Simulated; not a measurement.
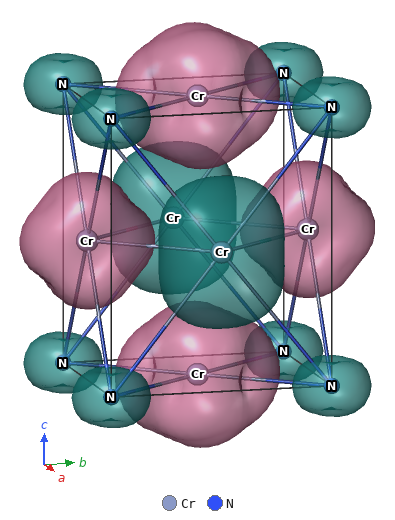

*Cr3N. Isosurfaces of the magnetisation density (up minus down) at +0.015 (teal) and −0.015 e/Å³ (pink), seen slightly off an axis. Sticks mark near contacts.*

Space group Pmmm; a structure generated by program, which may or may not match a known phase; spin-polarised.

Level of theory: DFT PBE, scalar-relativistic, plane waves, PAW.

Core electrons are frozen (PAW), and the valence fields are smoothed inside the atomic spheres.

Which atoms carry the moments, and with what signs?

Answer. The largest spin moments sit on Cr: +0.4 μB and −0.6 μB in one cell of 4 atoms, with smaller moments on other sites: Cr (up to −0.29 μB): ferrimagnetic (opposed moments on unlike sites) in this solution. The cell of the calculation (4 atoms) carries 0.5 μB of net spin moment.

Run time: the run behind this (4 atoms in its input, 2 SCF iterations) took 3.1 min on one thread of Arm Neoverse V1, with a peak memory of 1.1 GiB. The host was shared with other jobs. The program was a development build.
